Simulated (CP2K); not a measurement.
# NEXAFS of ammonia borane from linear-response TDDFT, part 2 of 2

Where do the core excitations of ammonia borane lie (N K and B K edges), and which settings decide that?

CP2K 2026.2; core excitations of ammonia borane by linear-response TDDFT with core-valence separation.

So far. Step 2 (Geometry): The optimisation converged. Bond lengths (Å): N1–B2 1.649, N–H 1.023, B–H 1.214. Step 4 (GW2X correction, N K edge): Against PBEh(45%) in aug-cc-pVTZ, the leading line moves by +4.67 eV, to 404.41 eV.

## (6) GW2X correction, B K edge

Level of this step: core excitations by linear-response TDDFT with core-valence separation, all-electron GAPW, PBEh(45%), GW2X correction of the core level (CP2K).

Changed: GW2X switched on. The orbitals of the earlier run with this functional and basis are copied in, so most of the SCF is skipped.

File run.inp:

```
&GLOBAL
  PROJECT mol
  RUN_TYPE ENERGY
  PRINT_LEVEL LOW
  PREFERRED_DIAG_LIBRARY SCALAPACK
&END GLOBAL
&FORCE_EVAL
  &DFT
    BASIS_SET_FILE_NAME EMSL_BASIS_SETS
    POTENTIAL_FILE_NAME POTENTIAL
    AUTO_BASIS RI_XAS MEDIUM
    CHARGE 0
    &MGRID
      CUTOFF 300
      REL_CUTOFF 50
      NGRIDS 5
    &END MGRID
    &QS
      METHOD GAPW
    &END QS
    &POISSON
      PERIODIC NONE
      PSOLVER WAVELET
    &END POISSON
    &SCF
      SCF_GUESS RESTART
      EPS_SCF 1.0E-07
      MAX_SCF 60
    &END SCF
    &XC
      &XC_FUNCTIONAL
        &HYB_GGA_XC_PBEH
          _BETA 0.45
        &END HYB_GGA_XC_PBEH
      &END XC_FUNCTIONAL
      &HF
        FRACTION 0.45
        &MEMORY
          MAX_MEMORY 3000
        &END MEMORY
      &END HF
    &END XC
    &XAS_TDP
      &DONOR_STATES
        DEFINE_EXCITED BY_INDEX
        ATOM_LIST 2
        STATE_TYPES 1s
        N_SEARCH 2
        LOCALIZE
      &END DONOR_STATES
      TAMM_DANCOFF T
      N_EXCITED 30
      GRID B 150 200
      &KERNEL
        RI_REGION 3
        &XC_FUNCTIONAL
          &HYB_GGA_XC_PBEH
            _BETA 0.45
          &END HYB_GGA_XC_PBEH
        &END XC_FUNCTIONAL
        &EXACT_EXCHANGE
          FRACTION 0.45
        &END EXACT_EXCHANGE
      &END KERNEL
      &GW2X
      &END GW2X
    &END XAS_TDP
    &LOCALIZE
    &END LOCALIZE
  &END DFT
  &SUBSYS
    &CELL
      ABC 11 11 11
      PERIODIC NONE
    &END CELL
    &TOPOLOGY
      &CENTER_COORDINATES
      &END CENTER_COORDINATES
    &END TOPOLOGY
    &COORD
      N    -0.796045   -0.112936    0.003409
      B     0.836180    0.119177   -0.006187
      H    -1.255024    0.508169    0.675020
      H    -1.032623   -1.074022    0.263608
      H    -1.209745    0.068050   -0.914772
      H     0.993175    1.281224   -0.321649
      H     1.266643   -0.665344   -0.826862
      H     1.197438   -0.124317    1.127432
    &END COORD
    &KIND N
      BASIS_SET aug-cc-pVTZ
      POTENTIAL ALL
    &END KIND
    &KIND B
      BASIS_SET aug-cc-pVTZ
      POTENTIAL ALL
    &END KIND
    &KIND H
      BASIS_SET aug-cc-pVTZ
      POTENTIAL ALL
    &END KIND
  &END SUBSYS
&END FORCE_EVAL
```

The run is started by

```
$ OMP_NUM_THREADS=2 cp2k.psmp -i run.inp -o run.out
```

Numbers of over 12 decimals in the logs are rounded to 6 here.

Output:

```text
 [... SCF ...]
 Total energy:                                               -83.152340
 [...]
  # Start of calculations for donor state of type 1s for atom   2 of kind B
    The following localized MO(s) have been associated with the donor state(s)
    based on the overlap with the components of a minimal STO basis:
                                             Spin   MO index     overlap(sum)
                                                1          2          0.98351
[...]
4                        0.004762
      Final GW2X shift for this donor MO (eV):   6.167729
    Calculations done:
    First singlet XAS excitation energy (eV):                192.137021
    Ionization potentials for XPS (GW2X):                    194.716417
  !===========================================================================!
  !     End of TDDFPT driven X-rays absorption spectroscopy calculations      !
  !===========================================================================!
 ENERGY| Total FORCE_EVAL ( QS ) energy [hartree]            -82.646914
```

Wall time 31 s (2 threads of Arm Neoverse V1, shared host); peak memory 3 GiB.

The closing ENERGY line (-82.647 Ha) differs from the SCF total energy (-83.152 Ha); it is printed after the GW2X step and isn't used here.

Against PBEh(45%) in aug-cc-pVTZ, the leading line moves by +6.17 eV, to 192.14 eV.

```
atom  GW2X shift (eV)  core ionisation energy (eV)  leading line (eV)  term value (eV)
  B2             6.17                       194.72             192.14             2.58
```

## (7) Another basis, N K edge

Changed: basis from aug-cc-pVTZ to 6-311G**.

File run.inp:

```
&GLOBAL
  PROJECT mol
  RUN_TYPE ENERGY
  PRINT_LEVEL LOW
  PREFERRED_DIAG_LIBRARY SCALAPACK
&END GLOBAL
&FORCE_EVAL
  &DFT
    BASIS_SET_FILE_NAME EMSL_BASIS_SETS
    POTENTIAL_FILE_NAME POTENTIAL
    AUTO_BASIS RI_XAS MEDIUM
    CHARGE 0
    &MGRID
      CUTOFF 300
      REL_CUTOFF 50
      NGRIDS 5
    &END MGRID
    &QS
      METHOD GAPW
    &END QS
    &POISSON
      PERIODIC NONE
      PSOLVER WAVELET
    &END POISSON
    &SCF
      SCF_GUESS ATOMIC
      EPS_SCF 1.0E-07
      MAX_SCF 60
    &END SCF
    &XC
      &XC_FUNCTIONAL
        &HYB_GGA_XC_PBEH
          _BETA 0.45
        &END HYB_GGA_XC_PBEH
      &END XC_FUNCTIONAL
      &HF
        FRACTION 0.45
        &MEMORY
          MAX_MEMORY 3000
        &END MEMORY
      &END HF
    &END XC
    &XAS_TDP
      &DONOR_STATES
        DEFINE_EXCITED BY_INDEX
        ATOM_LIST 1
        STATE_TYPES 1s
        N_SEARCH 2
        LOCALIZE
      &END DONOR_STATES
      TAMM_DANCOFF T
      N_EXCITED 30
      GRID N 150 200
      &KERNEL
        RI_REGION 3
        &XC_FUNCTIONAL
          &HYB_GGA_XC_PBEH
            _BETA 0.45
          &END HYB_GGA_XC_PBEH
        &END XC_FUNCTIONAL
        &EXACT_EXCHANGE
          FRACTION 0.45
        &END EXACT_EXCHANGE
      &END KERNEL
    &END XAS_TDP
    &LOCALIZE
    &END LOCALIZE
  &END DFT
  &SUBSYS
    &CELL
      ABC 11 11 11
      PERIODIC NONE
    &END CELL
    &TOPOLOGY
      &CENTER_COORDINATES
      &END CENTER_COORDINATES
    &END TOPOLOGY
    &COORD
      N    -0.796045   -0.112936    0.003409
      B     0.836180    0.119177   -0.006187
      H    -1.255024    0.508169    0.675020
      H    -1.032623   -1.074022    0.263608
      H    -1.209745    0.068050   -0.914772
      H     0.993175    1.281224   -0.321649
      H     1.266643   -0.665344   -0.826862
      H     1.197438   -0.124317    1.127432
    &END COORD
    &KIND N
      BASIS_SET 6-311G**
      POTENTIAL ALL
    &END KIND
    &KIND B
      BASIS_SET 6-311G**
      POTENTIAL ALL
    &END KIND
    &KIND H
      BASIS_SET 6-311G**
      POTENTIAL ALL
    &END KIND
  &END SUBSYS
&END FORCE_EVAL
```

Output:

```text
 [... SCF ...]
 Total energy:                                               -83.143433
 [...]
  # Start of calculations for donor state of type 1s for atom   1 of kind N
    The following localized MO(s) have been associated with the donor state(s)
    based on the overlap with the components of a minimal STO basis:
                                             Spin   MO index     overlap(sum)
                                                1          1          0.99979
    The next best overlap for spin 1 is 0.00000 for MO with index    1
    Mulliken population analysis retricted to the associated MO(s) yields:
                                                  Spin  MO index     charge
                                                     1         1      1.000
    Calculations done:
    First singlet XAS excitation energy (eV):                398.806607
  !===========================================================================!
  !     End of TDDFPT driven X-rays absorption spectroscopy calculations      !
  !===========================================================================!
 ENERGY| Total FORCE_EVAL ( QS ) energy [hartree]            -83.143433
```

Run time: 18 s. Hardware: 2 threads; peak memory 0.96 GiB.

Against PBEh(45%) in aug-cc-pVTZ, the leading line moves by +0.16 eV, to 399.90 eV; the strength of N1's goes from 0.0697 to 0.0883. The next line of N1 over the strength cut lies 3.28 eV higher, against 2.25.

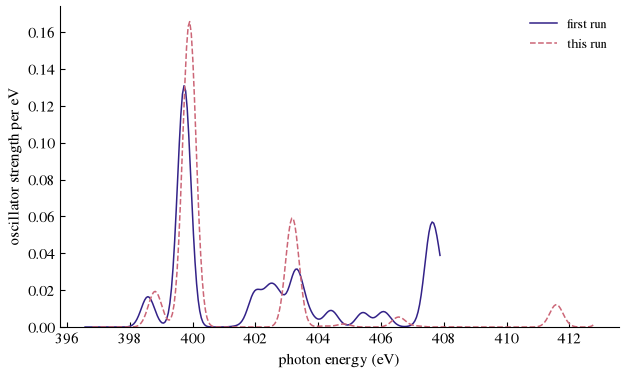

This run beside the first.

## (8) Another basis, B K edge

Changed: basis from aug-cc-pVTZ to 6-31G*.

File run.inp:

```
&GLOBAL
  PROJECT mol
  RUN_TYPE ENERGY
  PRINT_LEVEL LOW
  PREFERRED_DIAG_LIBRARY SCALAPACK
&END GLOBAL
&FORCE_EVAL
  &DFT
    BASIS_SET_FILE_NAME EMSL_BASIS_SETS
    POTENTIAL_FILE_NAME POTENTIAL
    AUTO_BASIS RI_XAS MEDIUM
    CHARGE 0
    &MGRID
      CUTOFF 300
      REL_CUTOFF 50
      NGRIDS 5
    &END MGRID
    &QS
      METHOD GAPW
    &END QS
    &POISSON
      PERIODIC NONE
      PSOLVER WAVELET
    &END POISSON
    &SCF
      SCF_GUESS ATOMIC
      EPS_SCF 1.0E-07
      MAX_SCF 60
    &END SCF
    &XC
      &XC_FUNCTIONAL
        &HYB_GGA_XC_PBEH
          _BETA 0.45
        &END HYB_GGA_XC_PBEH
      &END XC_FUNCTIONAL
      &HF
        FRACTION 0.45
        &MEMORY
          MAX_MEMORY 3000
        &END MEMORY
      &END HF
    &END XC
    &XAS_TDP
      &DONOR_STATES
        DEFINE_EXCITED BY_INDEX
        ATOM_LIST 2
        STATE_TYPES 1s
        N_SEARCH 2
        LOCALIZE
      &END DONOR_STATES
      TAMM_DANCOFF T
      N_EXCITED 30
      GRID B 150 200
      &KERNEL
        RI_REGION 3
        &XC_FUNCTIONAL
          &HYB_GGA_XC_PBEH
            _BETA 0.45
          &END HYB_GGA_XC_PBEH
        &END XC_FUNCTIONAL
        &EXACT_EXCHANGE
          FRACTION 0.45
        &END EXACT_EXCHANGE
      &END KERNEL
    &END XAS_TDP
    &LOCALIZE
    &END LOCALIZE
  &END DFT
  &SUBSYS
    &CELL
      ABC 11 11 11
      PERIODIC NONE
    &END CELL
    &TOPOLOGY
      &CENTER_COORDINATES
      &END CENTER_COORDINATES
    &END TOPOLOGY
    &COORD
      N    -0.796045   -0.112936    0.003409
      B     0.836180    0.119177   -0.006187
      H    -1.255024    0.508169    0.675020
      H    -1.032623   -1.074022    0.263608
      H    -1.209745    0.068050   -0.914772
      H     0.993175    1.281224   -0.321649
      H     1.266643   -0.665344   -0.826862
      H     1.197438   -0.124317    1.127432
    &END COORD
    &KIND N
      BASIS_SET 6-31G*
      POTENTIAL ALL
    &END KIND
    &KIND B
      BASIS_SET 6-31G*
      POTENTIAL ALL
    &END KIND
    &KIND H
      BASIS_SET 6-31G*
      POTENTIAL ALL
    &END KIND
  &END SUBSYS
&END FORCE_EVAL
```

Output:

```text
 [... SCF ...]
 Total energy:                                               -83.109440
 [...]
  # Start of calculations for donor state of type 1s for atom   2 of kind B
    The following localized MO(s) have been associated with the donor state(s)
    based on the overlap with the components of a minimal STO basis:
                                             Spin   MO index     overlap(sum)
                                                1          2          0.99754
    The next best overlap for spin 1 is 0.00000 for MO with index    1
    Mulliken population analysis retricted to the associated MO(s) yields:
                                                  Spin  MO index     charge
                                                     1         2      0.998
    Calculations done:
    First singlet XAS excitation energy (eV):                186.998228
  !===========================================================================!
  !     End of TDDFPT driven X-rays absorption spectroscopy calculations      !
  !===========================================================================!
 ENERGY| Total FORCE_EVAL ( QS ) energy [hartree]            -83.109440
```

Elapsed: 15 s, on 2 threads; peak memory 0.96 GiB.

Against PBEh(45%) in aug-cc-pVTZ, the leading line moves by +1.03 eV, to 187.00 eV; the strength of B2's goes from 0.0100 to 0.0216. The next line of B2 over the strength cut lies 2.54 eV higher, against 1.51.

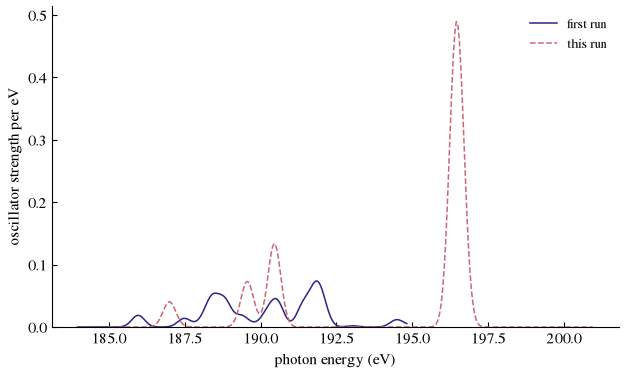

This run beside the first.

## (9) Another basis, N K edge

Changed: basis from aug-cc-pVTZ to pc-1.

File run.inp:

```
&GLOBAL
  PROJECT mol
  RUN_TYPE ENERGY
  PRINT_LEVEL LOW
  PREFERRED_DIAG_LIBRARY SCALAPACK
&END GLOBAL
&FORCE_EVAL
  &DFT
    BASIS_SET_FILE_NAME EMSL_BASIS_SETS
    POTENTIAL_FILE_NAME POTENTIAL
    AUTO_BASIS RI_XAS MEDIUM
    CHARGE 0
    &MGRID
      CUTOFF 300
      REL_CUTOFF 50
      NGRIDS 5
    &END MGRID
    &QS
      METHOD GAPW
    &END QS
    &POISSON
      PERIODIC NONE
      PSOLVER WAVELET
    &END POISSON
    &SCF
      SCF_GUESS ATOMIC
      EPS_SCF 1.0E-07
      MAX_SCF 60
    &END SCF
    &XC
      &XC_FUNCTIONAL
        &HYB_GGA_XC_PBEH
          _BETA 0.45
        &END HYB_GGA_XC_PBEH
      &END XC_FUNCTIONAL
      &HF
        FRACTION 0.45
        &MEMORY
          MAX_MEMORY 3000
        &END MEMORY
      &END HF
    &END XC
    &XAS_TDP
      &DONOR_STATES
        DEFINE_EXCITED BY_INDEX
        ATOM_LIST 1
        STATE_TYPES 1s
        N_SEARCH 2
        LOCALIZE
      &END DONOR_STATES
      TAMM_DANCOFF T
      N_EXCITED 30
      GRID N 150 200
      &KERNEL
        RI_REGION 3
        &XC_FUNCTIONAL
          &HYB_GGA_XC_PBEH
            _BETA 0.45
          &END HYB_GGA_XC_PBEH
        &END XC_FUNCTIONAL
        &EXACT_EXCHANGE
          FRACTION 0.45
        &END EXACT_EXCHANGE
      &END KERNEL
    &END XAS_TDP
    &LOCALIZE
    &END LOCALIZE
  &END DFT
  &SUBSYS
    &CELL
      ABC 11 11 11
      PERIODIC NONE
    &END CELL
    &TOPOLOGY
      &CENTER_COORDINATES
      &END CENTER_COORDINATES
    &END TOPOLOGY
    &COORD
      N    -0.796045   -0.112936    0.003409
      B     0.836180    0.119177   -0.006187
      H    -1.255024    0.508169    0.675020
      H    -1.032623   -1.074022    0.263608
      H    -1.209745    0.068050   -0.914772
      H     0.993175    1.281224   -0.321649
      H     1.266643   -0.665344   -0.826862
      H     1.197438   -0.124317    1.127432
    &END COORD
    &KIND N
      BASIS_SET pc-1
      POTENTIAL ALL
    &END KIND
    &KIND B
      BASIS_SET pc-1
      POTENTIAL ALL
    &END KIND
    &KIND H
      BASIS_SET pc-1
      POTENTIAL ALL
    &END KIND
  &END SUBSYS
&END FORCE_EVAL
```

Output:

```text
 [... SCF ...]
 Total energy:                                               -83.101034
 [...]
  # Start of calculations for donor state of type 1s for atom   1 of kind N
    The following localized MO(s) have been associated with the donor state(s)
    based on the overlap with the components of a minimal STO basis:
                                             Spin   MO index     overlap(sum)
                                                1          1          0.99941
    The next best overlap for spin 1 is 0.00000 for MO with index    1
    Mulliken population analysis retricted to the associated MO(s) yields:
                                                  Spin  MO index     charge
                                                     1         1      1.000
    Calculations done:
    First singlet XAS excitation energy (eV):                398.848455
  !===========================================================================!
  !     End of TDDFPT driven X-rays absorption spectroscopy calculations      !
  !===========================================================================!
 ENERGY| Total FORCE_EVAL ( QS ) energy [hartree]            -83.101034
```

It took 18 s on 2 threads; peak memory 0.96 GiB.

Against PBEh(45%) in aug-cc-pVTZ, the leading line moves by +0.22 eV, to 399.96 eV; the strength of N1's goes from 0.0697 to 0.0876. The next line of N1 over the strength cut lies 3.16 eV higher, against 2.25.

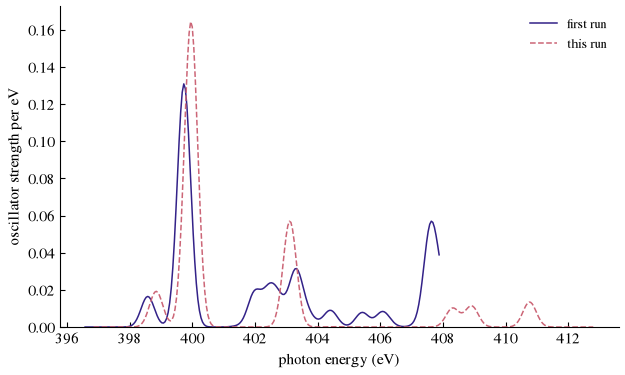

This run beside the first.

## (10) The N K edge level by level

```
           level  exact exchange (%)  N1 (eV)
       PBEh(45%)                  45  399.74*
PBEh(45%) + GW2X                  45  404.41*
```

Leading lines; a star marks one with a weaker line over the strength cut below it.

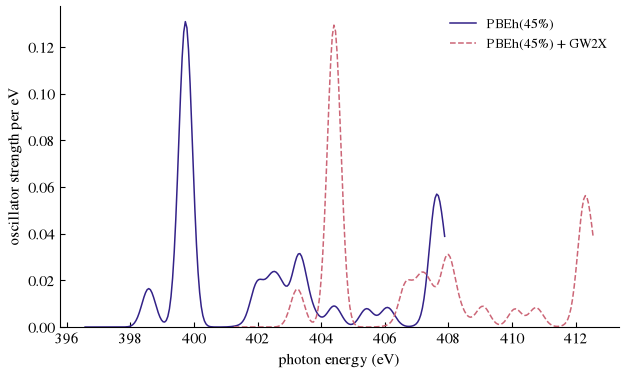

The spectrum at each level.

## (11) The B K edge level by level

```
           level  exact exchange (%)  B2 (eV)
       PBEh(45%)                  45   185.97
PBEh(45%) + GW2X                  45   192.14
```

Leading lines.

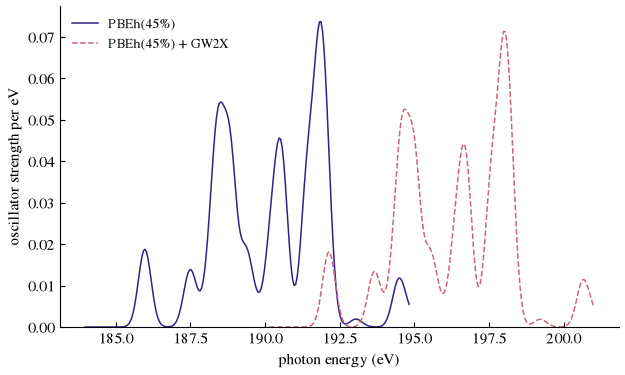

The spectrum at each level.

## (12) Outcome

- N 1s ionisation energy, PBEh(45%) + GW2X: N1 406.98 eV
- B 1s ionisation energy, PBEh(45%) + GW2X: B2 194.72 eV
- N K edge, leading lines, PBEh(45%) + GW2X: N1 404.41 eV
- B K edge, leading lines, PBEh(45%) + GW2X: B2 192.14 eV

What this shows: Lines are vertical, at one geometry, with no vibrational structure. GW2X ionisation energies and lines can be off by 1 to 2 eV either way, and a good line position may hide errors that cancel. These values hold no scalar relativity, about 0.2 eV for N 1s. Rydberg lines, and the discretised continuum above threshold, depend on the basis and the box.

[Banner, clock and machine lines of the logs are left out without a mark of their own.]

[Logs are printed without paths, hosts, clocks, repeated set-up lines and the standing remarks that a program may print on its own settings, such as how far it seeks lower states.]

[Hosts, paths, dates, database ids (printed as entryN), source tags and the programs' standing remarks are cut or masked in the printed files.]
